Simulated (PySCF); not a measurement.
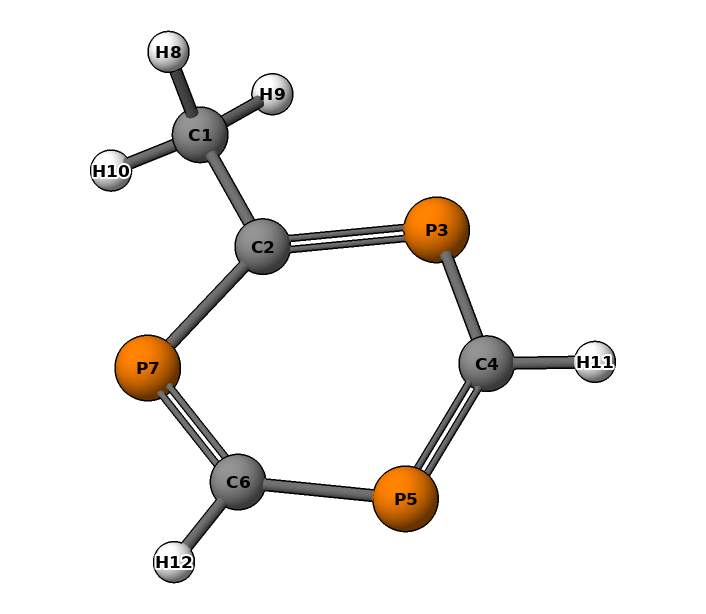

The questions are on isotropic NMR shieldings of the C atoms. The geometry was computed by an optimisation with GFN2-xTB. No frequency run is at hand to confirm it as a minimum. Level of theory: GIAO PBE0/pcSseg-1 NMR shielding, non-relativistic, gas phase (PySCF 2.14.0).

> Which C atom is the most shielded (lowest chemical shift)?

C1 (154.1 ppm).

> Which C atom is the least shielded (highest chemical shift)?

C2 (−24.4 ppm).

> How wide is the range of C shifts?

178.5 ppm.

Give the isotropic NMR shieldings of the C atoms atom by atom.

```
atom  σ (ppm)
  C1    154.1
  C2    −24.4
  C4     −1.8
  C6     −1.7
```

The geometry is semi-empirical. Around P such bond lengths and angles can be off by a tenth of an ångström or more and by several degrees, and values that hang on the shape move with them.

The PBE0/pcSseg-1 NMR shielding run behind this (12 atoms in its input) needed 19 s on one thread (processor not recorded).
